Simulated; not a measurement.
# Run report: CH7BClN, molecular dynamics (part 1 of 3)

System: CH7BClN.
Method: RKS PBE-D4/def2-SVP.

It belongs to a series of runs on one base structure; here: dynamics from the highest image of the converged band.

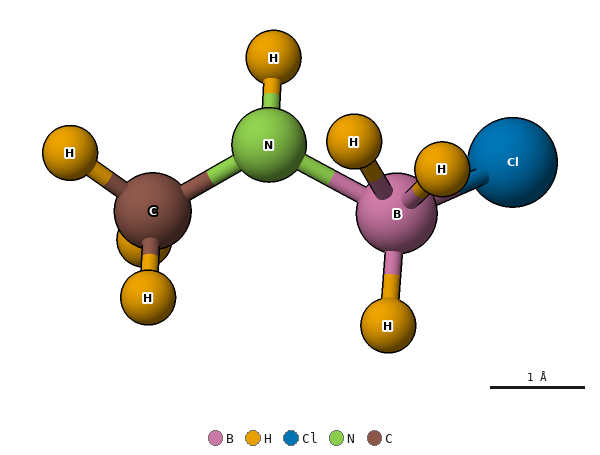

The starting structure (ball-and-stick view, seen at a tilt). Bond lengths as drawn: B–Cl 1.82 Å, B–H 1.22 to 1.43 Å, B–N 1.55 Å, C–H 1.11 Å, C–N 1.46 Å and H–N 1.03 Å.

Key numbers

| quantity | value |
| --- | --- |
| outcome | finished |
| mean temperature over the second half | 1182 K |
| trajectory | 200 steps, 100 fs |
| ensemble | nve |
| temperature in the input | 100.0 K |
| time step | 0.5 fs |
| potential energy (last step) | −15824.9542 eV |
| mean-field energy (last step) | −15824.8056 eV |
| largest force (length of the vector) (last step) | 1.088 eV/Å |
| hardware | 2 threads of Intel Xeon (Granite Rapids), 32 GiB of memory available, shared host |
| wall time | 2.4 min (CPU time 4.6 min) |
| peak memory | 0.14 GiB |

So short a trajectory is not equilibrated.

The input
```yaml
crystal:
  periodic: [false, false, false]
  atoms:
    - { symbol: B, position_ang: [0.167209, 0.367581, 0.016448] }
    - { symbol: H, position_ang: [-0.263522, -0.397231, 1.143761] }
    - { symbol: Cl, position_ang: [1.703801, -0.432541, -0.536221] }
    - { symbol: H, position_ang: [-0.800362, 0.285103, -0.716494] }
    - { symbol: "N", position_ang: [0.292147, 1.738, 0.723041] }
    - { symbol: H, position_ang: [1.226232, 1.896503, 1.116524] }
    - { symbol: C, position_ang: [-0.314727, 2.937391, 0.160808] }
    - { symbol: H, position_ang: [-1.369302, 2.730624, -0.105085] }
    - { symbol: H, position_ang: [-0.31014, 3.768824, 0.895066] }
    - { symbol: H, position_ang: [0.201164, 3.28599, -0.763737] }
    - { symbol: H, position_ang: [-0.218901, 0.566955, 1.382989] }
basis:
  gaussian: { orbitals: def2-SVP }
hamiltonian:
  xc: pbe
  dispersion: d4
md:
  timestep: 0.5
  n_steps: 200
  ensemble: nve
  temperature: 100.0
  initial_velocities: maxwell_boltzmann
  seed: 5447
```

Launch command:
```bash
dft run input.yaml --threads 2 --pin off --max-ram 3072MiB --backend cpu --events-out ev --progress --plain --runs-dir out
```

The program's output
```
Engine: dft, x86_64-unknown-linux-gnu
Functional definition: PBE
  parameter kappa = 0.804
  parameter beta = 0.06672455060314922
  exchange = pbe_x(kappa = kappa, mu = beta*pi^2/3)
  correlation = pbe_c(beta = beta)
1085 factors; their error is unknown
mean field evaluation 1: about -15815.8210 eV, gradient 5.7e1 eV
mean field evaluation 2: about -15792.6084 eV, gradient 1.1e2 eV
mean field evaluation 4: about -15823.6685 eV, gradient 6.9e0 eV
mean field evaluation 8: about -15823.7708 eV, gradient 3.0e-1 eV
mean field evaluation 16: about -15823.7208 eV, gradient 5.1e-4 eV
mean field -15823.72084510 eV, -581.5110153542 hartree, gradient 4.8e-5 eV, S^2 0.000000; 0 other end points of the search recorded, 0 dependent functions left out
the calculation of the forces begins
reference -15823.72087762 eV, -581.5110165493 hartree; 21, 21 occupied and 74, 74 virtual orbitals, 1085 factors
md step     0: t =     0.00 fs  T =   100.0 K  F+E_penalty+E_count = -15823.91249578 eV  E_kin = 0.116334 eV  conserved = -15823.79616178 eV  (27 SCF iters)
these checks for a lower state are left out or cut short: starts, cluster_reference, orbital_swaps, neighbouring_geometries, increment
1085 factors; their error is unknown
mean field -15823.71830702 eV, -581.5109220814 hartree, gradient 2.0e-5 eV, S^2 0.000000; 0 other end points of the search recorded, 0 dependent functions left out
the calculation of the forces begins
reference -15823.71833955 eV, -581.5109232770 hartree; 21, 21 occupied and 74, 74 virtual orbitals, 1085 factors
md step     1: t =     0.50 fs  T =    98.2 K  F+E_penalty+E_count = -15823.91032584 eV  E_kin = 0.114192 eV  conserved = -15823.79613396 eV  (30 SCF iters)
[... from here on the SCF iterations and repeated set-up lines of each step are left out, up to the last step ...]
md step     2: t =     1.00 fs  T =    92.9 K  F+E_penalty+E_count = -15823.90416250 eV  E_kin = 0.108094 eV  conserved = -15823.79606820 eV  (30 SCF iters)
md step     3: t =     1.50 fs  T =    85.2 K  F+E_penalty+E_count = -15823.89503966 eV  E_kin = 0.099059 eV  conserved = -15823.79598041 eV  (30 SCF iters)
md step     4: t =     2.00 fs  T =    76.0 K  F+E_penalty+E_count = -15823.88434634 eV  E_kin = 0.088457 eV  conserved = -15823.79588910 eV  (30 SCF iters)
md step     5: t =     2.50 fs  T =    66.8 K  F+E_penalty+E_count = -15823.87352744 eV  E_kin = 0.077716 eV  conserved = -15823.79581183 eV  (30 SCF iters)
md step     6: t =     3.00 fs  T =    58.5 K  F+E_penalty+E_count = -15823.86379973 eV  E_kin = 0.068037 eV  conserved = -15823.79576280 eV  (30 SCF iters)
md step     7: t =     3.50 fs  T =    51.7 K  F+E_penalty+E_count = -15823.85593263 eV  E_kin = 0.060184 eV  conserved = -15823.79574877 eV  (30 SCF iters)
md step     8: t =     4.00 fs  T =    46.7 K  F+E_penalty+E_count = -15823.85014289 eV  E_kin = 0.054375 eV  conserved = -15823.79576828 eV  (30 SCF iters)
md step     9: t =     4.50 fs  T =    43.2 K  F+E_penalty+E_count = -15823.84611936 eV  E_kin = 0.050307 eV  conserved = -15823.79581274 eV  (30 SCF iters)
md step    10: t =     5.00 fs  T =    40.7 K  F+E_penalty+E_count = -15823.84316557 eV  E_kin = 0.047298 eV  conserved = -15823.79586756 eV  (30 SCF iters)
md step    11: t =     5.50 fs  T =    38.3 K  F+E_penalty+E_count = -15823.84043072 eV  E_kin = 0.044515 eV  conserved = -15823.79591562 eV  (30 SCF iters)
md step    12: t =     6.00 fs  T =    35.4 K  F+E_penalty+E_count = -15823.83717984 eV  E_kin = 0.041239 eV  conserved = -15823.79594119 eV  (30 SCF iters)
md step    13: t =     6.50 fs  T =    31.9 K  F+E_penalty+E_count = -15823.83304080 eV  E_kin = 0.037107 eV  conserved = -15823.79593391 eV  (31 SCF iters)
md step    14: t =     7.00 fs  T =    27.7 K  F+E_penalty+E_count = -15823.82815952 eV  E_kin = 0.032266 eV  conserved = -15823.79589324 eV  (31 SCF iters)
md step    15: t =     7.50 fs  T =    23.5 K  F+E_penalty+E_count = -15823.82319958 eV  E_kin = 0.027369 eV  conserved = -15823.79583022 eV  (30 SCF iters)
md step    16: t =     8.00 fs  T =    20.1 K  F+E_penalty+E_count = -15823.81916433 eV  E_kin = 0.023400 eV  conserved = -15823.79576479 eV  (30 SCF iters)
md step    17: t =     8.50 fs  T =    18.4 K  F+E_penalty+E_count = -15823.81708739 eV  E_kin = 0.021369 eV  conserved = -15823.79571816 eV  (30 SCF iters)
md step    18: t =     9.00 fs  T =    18.9 K  F+E_penalty+E_count = -15823.81770204 eV  E_kin = 0.021997 eV  conserved = -15823.79570547 eV  (29 SCF iters)
md step    19: t =     9.50 fs  T =    21.9 K  F+E_penalty+E_count = -15823.82120926 eV  E_kin = 0.025479 eV  conserved = -15823.79572996 eV  (31 SCF iters)
md step    20: t =    10.00 fs  T =    27.0 K  F+E_penalty+E_count = -15823.82722520 eV  E_kin = 0.031442 eV  conserved = -15823.79578331 eV  (30 SCF iters)
md step    21: t =    10.50 fs  T =    33.6 K  F+E_penalty+E_count = -15823.83491022 eV  E_kin = 0.039061 eV  conserved = -15823.79584951 eV  (31 SCF iters)
md step    22: t =    11.00 fs  T =    40.7 K  F+E_penalty+E_count = -15823.84321773 eV  E_kin = 0.047307 eV  conserved = -15823.79591112 eV  (30 SCF iters)
md step    23: t =    11.50 fs  T =    47.5 K  F+E_penalty+E_count = -15823.85116777 eV  E_kin = 0.055213 eV  conserved = -15823.79595470 eV  (30 SCF iters)
md step    24: t =    12.00 fs  T =    53.4 K  F+E_penalty+E_count = -15823.85806050 eV  E_kin = 0.062087 eV  conserved = -15823.79597386 eV  (31 SCF iters)
md step    25: t =    12.50 fs  T =    58.1 K  F+E_penalty+E_count = -15823.86358107 eV  E_kin = 0.067612 eV  conserved = -15823.79596935 eV  (31 SCF iters)
md step    26: t =    13.00 fs  T =    61.8 K  F+E_penalty+E_count = -15823.86779264 eV  E_kin = 0.071846 eV  conserved = -15823.79594665 eV  (30 SCF iters)
md step    27: t =    13.50 fs  T =    64.6 K  F+E_penalty+E_count = -15823.87105123 eV  E_kin = 0.075139 eV  conserved = -15823.79591263 eV  (30 SCF iters)
md step    28: t =    14.00 fs  T =    67.1 K  F+E_penalty+E_count = -15823.87389072 eV  E_kin = 0.078017 eV  conserved = -15823.79587411 eV  (29 SCF iters)
md step    29: t =    14.50 fs  T =    69.7 K  F+E_penalty+E_count = -15823.87690519 eV  E_kin = 0.081066 eV  conserved = -15823.79583869 eV  (29 SCF iters)
md step    30: t =    15.00 fs  T =    72.9 K  F+E_penalty+E_count = -15823.88062387 eV  E_kin = 0.084809 eV  conserved = -15823.79581527 eV  (30 SCF iters)
md step    31: t =    15.50 fs  T =    77.0 K  F+E_penalty+E_count = -15823.88538600 eV  E_kin = 0.089577 eV  conserved = -15823.79580909 eV  (31 SCF iters)
md step    32: t =    16.00 fs  T =    82.1 K  F+E_penalty+E_count = -15823.89128226 eV  E_kin = 0.095466 eV  conserved = -15823.79581589 eV  (29 SCF iters)
md step    33: t =    16.50 fs  T =    88.0 K  F+E_penalty+E_count = -15823.89822242 eV  E_kin = 0.102397 eV  conserved = -15823.79582517 eV  (29 SCF iters)
md step    34: t =    17.00 fs  T =    94.8 K  F+E_penalty+E_count = -15823.90609186 eV  E_kin = 0.110266 eV  conserved = -15823.79582592 eV  (29 SCF iters)
md step    35: t =    17.50 fs  T =   102.4 K  F+E_penalty+E_count = -15823.91491248 eV  E_kin = 0.119100 eV  conserved = -15823.79581217 eV  (29 SCF iters)
md step    36: t =    18.00 fs  T =   111.0 K  F+E_penalty+E_count = -15823.92493109 eV  E_kin = 0.129146 eV  conserved = -15823.79578513 eV  (29 SCF iters)
md step    37: t =    18.50 fs  T =   121.1 K  F+E_penalty+E_count = -15823.93659758 eV  E_kin = 0.140845 eV  conserved = -15823.79575291 eV  (29 SCF iters)
md step    38: t =    19.00 fs  T =   133.0 K  F+E_penalty+E_count = -15823.95043781 eV  E_kin = 0.154710 eV  conserved = -15823.79572761 eV  (29 SCF iters)
md step    39: t =    19.50 fs  T =   147.1 K  F+E_penalty+E_count = -15823.96687007 eV  E_kin = 0.171150 eV  conserved = -15823.79571962 eV  (29 SCF iters)
md step    40: t =    20.00 fs  T =   163.6 K  F+E_penalty+E_count = -15823.98604739 eV  E_kin = 0.190315 eV  conserved = -15823.79573234 eV  (29 SCF iters, 3 dispersion substeps)
md step    41: t =    20.50 fs  T =   182.3 K  F+E_penalty+E_count = -15824.00780384 eV  E_kin = 0.212043 eV  conserved = -15823.79576102 eV  (29 SCF iters, 3 dispersion substeps)
md step    42: t =    21.00 fs  T =   202.8 K  F+E_penalty+E_count = -15824.03173188 eV  E_kin = 0.235938 eV  conserved = -15823.79579424 eV  (29 SCF iters, 3 dispersion substeps)
md step    43: t =    21.50 fs  T =   224.8 K  F+E_penalty+E_count = -15824.05735711 eV  E_kin = 0.261537 eV  conserved = -15823.79582027 eV  (29 SCF iters, 3 dispersion substeps)
md step    44: t =    22.00 fs  T =   248.0 K  F+E_penalty+E_count = -15824.08431960 eV  E_kin = 0.288487 eV  conserved = -15823.79583258 eV  (29 SCF iters, 3 dispersion substeps)
md step    45: t =    22.50 fs  T =   272.2 K  F+E_penalty+E_count = -15824.11247410 eV  E_kin = 0.316641 eV  conserved = -15823.79583353 eV  (30 SCF iters, 3 dispersion substeps)
md step    46: t =    23.00 fs  T =   297.4 K  F+E_penalty+E_count = -15824.14186295 eV  E_kin = 0.346031 eV  conserved = -15823.79583192 eV  (29 SCF iters, 3 dispersion substeps)
md step    47: t =    23.50 fs  T =   323.9 K  F+E_penalty+E_count = -15824.17258910 eV  E_kin = 0.376752 eV  conserved = -15823.79583736 eV  (29 SCF iters, 3 dispersion substeps)
md step    48: t =    24.00 fs  T =   351.4 K  F+E_penalty+E_count = -15824.20466598 eV  E_kin = 0.408810 eV  conserved = -15823.79585607 eV  (29 SCF iters, 3 dispersion substeps)
md step    49: t =    24.50 fs  T =   380.0 K  F+E_penalty+E_count = -15824.23792106 eV  E_kin = 0.442034 eV  conserved = -15823.79588723 eV  (29 SCF iters, 3 dispersion substeps)
md step    50: t =    25.00 fs  T =   409.2 K  F+E_penalty+E_count = -15824.27199895 eV  E_kin = 0.476075 eV  conserved = -15823.79592440 eV  (29 SCF iters, 3 dispersion substeps)
md step    51: t =    25.50 fs  T =   438.8 K  F+E_penalty+E_count = -15824.30644604 eV  E_kin = 0.510486 eV  conserved = -15823.79595979 eV  (29 SCF iters, 3 dispersion substeps)
md step    52: t =    26.00 fs  T =   468.3 K  F+E_penalty+E_count = -15824.34081421 eV  E_kin = 0.544824 eV  conserved = -15823.79598979 eV  (29 SCF iters, 3 dispersion substeps)
md step    53: t =    26.50 fs  T =   497.4 K  F+E_penalty+E_count = -15824.37471267 eV  E_kin = 0.578697 eV  conserved = -15823.79601544 eV  (29 SCF iters, 3 dispersion substeps)
md step    54: t =    27.00 fs  T =   525.9 K  F+E_penalty+E_count = -15824.40778955 eV  E_kin = 0.611750 eV  conserved = -15823.79603948 eV  (30 SCF iters, 3 dispersion substeps)
md step    55: t =    27.50 fs  T =   553.3 K  F+E_penalty+E_count = -15824.43969237 eV  E_kin = 0.643631 eV  conserved = -15823.79606128 eV  (30 SCF iters, 3 dispersion substeps)
md step    56: t =    28.00 fs  T =   579.4 K  F+E_penalty+E_count = -15824.47009324 eV  E_kin = 0.674021 eV  conserved = -15823.79607245 eV  (29 SCF iters, 3 dispersion substeps)
md step    57: t =    28.50 fs  T =   604.1 K  F+E_penalty+E_count = -15824.49882644 eV  E_kin = 0.702765 eV  conserved = -15823.79606124 eV  (29 SCF iters, 3 dispersion substeps)
md step    58: t =    29.00 fs  T =   627.5 K  F+E_penalty+E_count = -15824.52607507 eV  E_kin = 0.730054 eV  conserved = -15823.79602131 eV  (28 SCF iters, 3 dispersion substeps)
md step    59: t =    29.50 fs  T =   650.3 K  F+E_penalty+E_count = -15824.55247175 eV  E_kin = 0.756513 eV  conserved = -15823.79595891 eV  (29 SCF iters, 3 dispersion substeps)
md step    60: t =    30.00 fs  T =   673.2 K  F+E_penalty+E_count = -15824.57899968 eV  E_kin = 0.783107 eV  conserved = -15823.79589250 eV  (29 SCF iters, 3 dispersion substeps)
md step    61: t =    30.50 fs  T =   697.0 K  F+E_penalty+E_count = -15824.60669096 eV  E_kin = 0.810843 eV  conserved = -15823.79584828 eV  (29 SCF iters, 3 dispersion substeps)
md step    62: t =    31.00 fs  T =   722.4 K  F+E_penalty+E_count = -15824.63622428 eV  E_kin = 0.840377 eV  conserved = -15823.79584715 eV  (29 SCF iters, 3 dispersion substeps)
md step    63: t =    31.50 fs  T =   749.3 K  F+E_penalty+E_count = -15824.66759965 eV  E_kin = 0.871704 eV  conserved = -15823.79589532 eV  (29 SCF iters, 3 dispersion substeps)
md step    64: t =    32.00 fs  T =   777.1 K  F+E_penalty+E_count = -15824.70003930 eV  E_kin = 0.904058 eV  conserved = -15823.79598083 eV  (29 SCF iters, 3 dispersion substeps)
md step    65: t =    32.50 fs  T =   804.7 K  F+E_penalty+E_count = -15824.73217961 eV  E_kin = 0.936104 eV  conserved = -15823.79607568 eV  (30 SCF iters, 3 dispersion substeps)
md step    66: t =    33.00 fs  T =   830.7 K  F+E_penalty+E_count = -15824.76250530 eV  E_kin = 0.966359 eV  conserved = -15823.79614653 eV  (30 SCF iters, 3 dispersion substeps)
md step    67: t =    33.50 fs  T =   854.2 K  F+E_penalty+E_count = -15824.78986263 eV  E_kin = 0.993693 eV  conserved = -15823.79616937 eV  (30 SCF iters, 3 dispersion substeps)
md step    68: t =    34.00 fs  T =   874.8 K  F+E_penalty+E_count = -15824.81383347 eV  E_kin = 1.017693 eV  conserved = -15823.79614004 eV  (30 SCF iters, 3 dispersion substeps)
md step    69: t =    34.50 fs  T =   892.9 K  F+E_penalty+E_count = -15824.83480309 eV  E_kin = 1.038727 eV  conserved = -15823.79607609 eV  (30 SCF iters, 3 dispersion substeps)
md step    70: t =    35.00 fs  T =   909.2 K  F+E_penalty+E_count = -15824.85369658 eV  E_kin = 1.057689 eV  conserved = -15823.79600724 eV  (29 SCF iters, 3 dispersion substeps)
md step    71: t =    35.50 fs  T =   924.6 K  F+E_penalty+E_count = -15824.87153237 eV  E_kin = 1.075573 eV  conserved = -15823.79595931 eV  (29 SCF iters, 3 dispersion substeps)
md step    72: t =    36.00 fs  T =   939.6 K  F+E_penalty+E_count = -15824.88902870 eV  E_kin = 1.093085 eV  conserved = -15823.79594334 eV  (29 SCF iters, 3 dispersion substeps)
md step    73: t =    36.50 fs  T =   954.6 K  F+E_penalty+E_count = -15824.90642781 eV  E_kin = 1.110472 eV  conserved = -15823.79595593 eV  (29 SCF iters, 3 dispersion substeps)
md step    74: t =    37.00 fs  T =   969.2 K  F+E_penalty+E_count = -15824.92354001 eV  E_kin = 1.127554 eV  conserved = -15823.79598642 eV  (29 SCF iters, 3 dispersion substeps)
md step    75: t =    37.50 fs  T =   983.3 K  F+E_penalty+E_count = -15824.93990027 eV  E_kin = 1.143876 eV  conserved = -15823.79602437 eV  (29 SCF iters, 3 dispersion substeps)
md step    76: t =    38.00 fs  T =   996.1 K  F+E_penalty+E_count = -15824.95492340 eV  E_kin = 1.158860 eV  conserved = -15823.79606298 eV  (29 SCF iters, 3 dispersion substeps)
md step    77: t =    38.50 fs  T =  1007.4 K  F+E_penalty+E_count = -15824.96800266 eV  E_kin = 1.171903 eV  conserved = -15823.79609956 eV  (29 SCF iters, 3 dispersion substeps)
md step    78: t =    39.00 fs  T =  1016.4 K  F+E_penalty+E_count = -15824.97856294 eV  E_kin = 1.182433 eV  conserved = -15823.79612956 eV  (28 SCF iters, 3 dispersion substeps)
md step    79: t =    39.50 fs  T =  1022.9 K  F+E_penalty+E_count = -15824.98613704 eV  E_kin = 1.189993 eV  conserved = -15823.79614377 eV  (29 SCF iters, 3 dispersion substeps)
md step    80: t =    40.00 fs  T =  1026.7 K  F+E_penalty+E_count = -15824.99050048 eV  E_kin = 1.194369 eV  conserved = -15823.79613190 eV  (29 SCF iters, 3 dispersion substeps)
md step    81: t =    40.50 fs  T =  1027.8 K  F+E_penalty+E_count = -15824.99182376 eV  E_kin = 1.195735 eV  conserved = -15823.79608860 eV  (29 SCF iters, 3 dispersion substeps)
md step    82: t =    41.00 fs  T =  1027.0 K  F+E_penalty+E_count = -15824.99076028 eV  E_kin = 1.194744 eV  conserved = -15823.79601659 eV  (29 SCF iters, 3 dispersion substeps)
md step    83: t =    41.50 fs  T =  1025.1 K  F+E_penalty+E_count = -15824.98841037 eV  E_kin = 1.192482 eV  conserved = -15823.79592810 eV  (30 SCF iters, 3 dispersion substeps)
md step    84: t =    42.00 fs  T =  1023.2 K  F+E_penalty+E_count = -15824.98612894 eV  E_kin = 1.190284 eV  conserved = -15823.79584487 eV  (30 SCF iters, 3 dispersion substeps)
md step    85: t =    42.50 fs  T =  1022.4 K  F+E_penalty+E_count = -15824.98518106 eV  E_kin = 1.189388 eV  conserved = -15823.79579315 eV  (30 SCF iters, 3 dispersion substeps)
md step    86: t =    43.00 fs  T =  1023.4 K  F+E_penalty+E_count = -15824.98633836 eV  E_kin = 1.190547 eV  conserved = -15823.79579145 eV  (30 SCF iters, 3 dispersion substeps)
md step    87: t =    43.50 fs  T =  1026.2 K  F+E_penalty+E_count = -15824.98961102 eV  E_kin = 1.193774 eV  conserved = -15823.79583692 eV  (30 SCF iters, 3 dispersion substeps)
md step    88: t =    44.00 fs  T =  1030.1 K  F+E_penalty+E_count = -15824.99429935 eV  E_kin = 1.198394 eV  conserved = -15823.79590553 eV  (30 SCF iters, 3 dispersion substeps)
md step    89: t =    44.50 fs  T =  1034.4 K  F+E_penalty+E_count = -15824.99935832 eV  E_kin = 1.203393 eV  conserved = -15823.79596555 eV  (30 SCF iters, 3 dispersion substeps)
md step    90: t =    45.00 fs  T =  1038.3 K  F+E_penalty+E_count = -15825.00387525 eV  E_kin = 1.207881 eV  conserved = -15823.79599454 eV  (30 SCF iters, 3 dispersion substeps)
md step    91: t =    45.50 fs  T =  1041.3 K  F+E_penalty+E_count = -15825.00741636 eV  E_kin = 1.211430 eV  conserved = -15823.79598660 eV  (30 SCF iters, 3 dispersion substeps)
md step    92: t =    46.00 fs  T =  1043.7 K  F+E_penalty+E_count = -15825.01011962 eV  E_kin = 1.214169 eV  conserved = -15823.79595054 eV  (30 SCF iters, 3 dispersion substeps)
md step    93: t =    46.50 fs  T =  1045.8 K  F+E_penalty+E_count = -15825.01256194 eV  E_kin = 1.216660 eV  conserved = -15823.79590200 eV  (30 SCF iters, 3 dispersion substeps)
md step    94: t =    47.00 fs  T =  1048.4 K  F+E_penalty+E_count = -15825.01551568 eV  E_kin = 1.219660 eV  conserved = -15823.79585552 eV  (30 SCF iters, 3 dispersion substeps)
md step    95: t =    47.50 fs  T =  1052.0 K  F+E_penalty+E_count = -15825.01971222 eV  E_kin = 1.223891 eV  conserved = -15823.79582095 eV  (30 SCF iters, 3 dispersion substeps)
md step    96: t =    48.00 fs  T =  1057.2 K  F+E_penalty+E_count = -15825.02568238 eV  E_kin = 1.229880 eV  conserved = -15823.79580203 eV  (30 SCF iters, 3 dispersion substeps)
md step    97: t =    48.50 fs  T =  1064.1 K  F+E_penalty+E_count = -15825.03369584 eV  E_kin = 1.237898 eV  conserved = -15823.79579796 eV  (28 SCF iters, 3 dispersion substeps)
md step    98: t =    49.00 fs  T =  1072.7 K  F+E_penalty+E_count = -15825.04377568 eV  E_kin = 1.247969 eV  conserved = -15823.79580684 eV  (30 SCF iters, 3 dispersion substeps)
md step    99: t =    49.50 fs  T =  1083.0 K  F+E_penalty+E_count = -15825.05573289 eV  E_kin = 1.259904 eV  conserved = -15823.79582936 eV  (30 SCF iters, 3 dispersion substeps)
md step   100: t =    50.00 fs  T =  1094.5 K  F+E_penalty+E_count = -15825.06916512 eV  E_kin = 1.273296 eV  conserved = -15823.79586875 eV  (30 SCF iters, 3 dispersion substeps)
md step   101: t =    50.50 fs  T =  1106.7 K  F+E_penalty+E_count = -15825.08341761 eV  E_kin = 1.287491 eV  conserved = -15823.79592618 eV  (30 SCF iters, 3 dispersion substeps)
```
